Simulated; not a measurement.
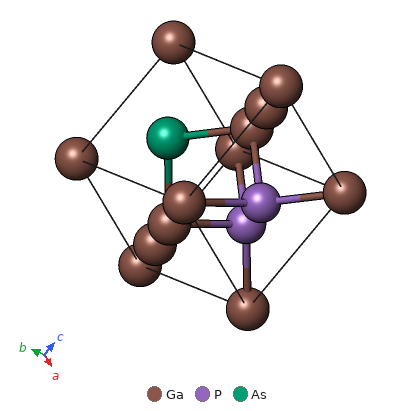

This ball-and-stick model is shown slightly off an axis. The parallelepiped is the simulation cell.

Input deck:
```yaml
crystal:
  lattice:
    - [-1.9735282, 1.9735282, 8.3829168]
    - [1.9735282, -1.9735282, 8.3829168]
    - [1.9735282, 1.9735282, -8.3829168]
  atoms:
    - { symbol: Ga, position: [0.0, 0.0, 0.0] }
    - { symbol: Ga, position: [0.662527, 0.662527, 0.0] }
    - { symbol: Ga, position: [0.337473, 0.337473, 0.0] }
    - { symbol: P, position: [0.5813, 0.0813, 0.5] }
    - { symbol: P, position: [0.9187, 0.4187, 0.5] }
    - { symbol: As, position: [0.25, 0.75, 0.5] }
basis:
  ecutwfc: 500
kpoints:
  mp_grid: { grid: [10, 10, 10] }
  band_path:
    path:
      - [[0.0, 0.0, 0.0], [0.0, 0.0, 0.5], [0.25, 0.25, 0.25], [0.0, 0.5, 0.0], [0.0, 0.0, 0.0], [0.5, 0.5, -0.5], [0.26385595, 0.73614405, -0.26385595]]
      - [[-0.26385595, 0.26385595, 0.26385595], [0.0, 0.0, 0.0]]
      - [[0.0, 0.0, 0.5], [-0.0277119, 0.0277119, 0.5]]
      - [[0.5, 0.5, -0.0277119], [0.5, 0.5, -0.5]]
    npoints: 14
hamiltonian:
  xc: r2scan
scf:
  occupations: { method: gaussian, width: 0.02 }
  n_extra_bands: 15
output:
  forces: true
  stress: true
  eigenvalues: true
  populations: true
  dos: { projected: true, de: 0.02, nscf_kmesh: { grid: [15, 15, 15] } }
  bader: true
  write_density: true
  write_potential: true
  elf: true
  volumetric_format: npy
```
Run as:
```sh
dft run input.yaml --threads 4 --pin off --max-ram 8192MiB --backend cpu --events-out ev --progress --plain --runs-dir out
```

Method used: unnamed code, DFT r2SCAN, scalar-relativistic, plane waves, PAW. It ran with plane waves up to 500 eV, a 10×10×10 grid in reciprocal space, Gaussian smearing of 0.02 eV, no spin polarisation.

Question: How are the electrons shared out in a Bader analysis?

Answer: Ga +0.84 to +0.90 e; As -0.77 e; P -0.90 e.

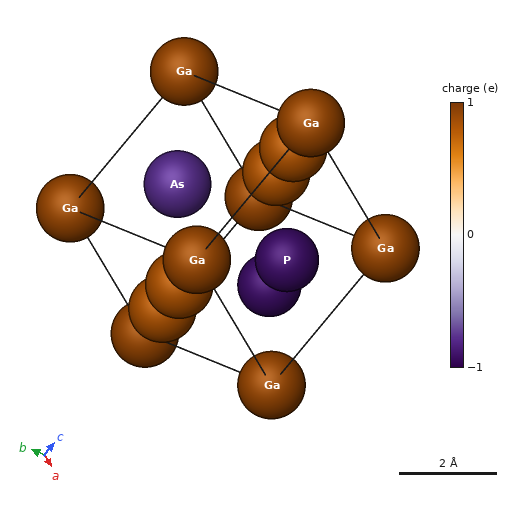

The atoms coloured by those charges.

The structure comes from a structure type filled with these elements by a generator (whether the compound takes this form wasn't checked). Earlier steps of the study, as a rule a relaxation of our own, may have changed the cell and positions, so they can lie some per cent off the listed ones. A calculation with the program used it as input.

Time and hardware: the r2SCAN single point behind this (6 atoms in its input) took 3.2 min (wall time) on 4 threads of Intel Xeon Platinum 8259CL (Skylake/Cascade Lake), with a peak memory of 1.9 GiB. The host was shared, and the program was a development build.
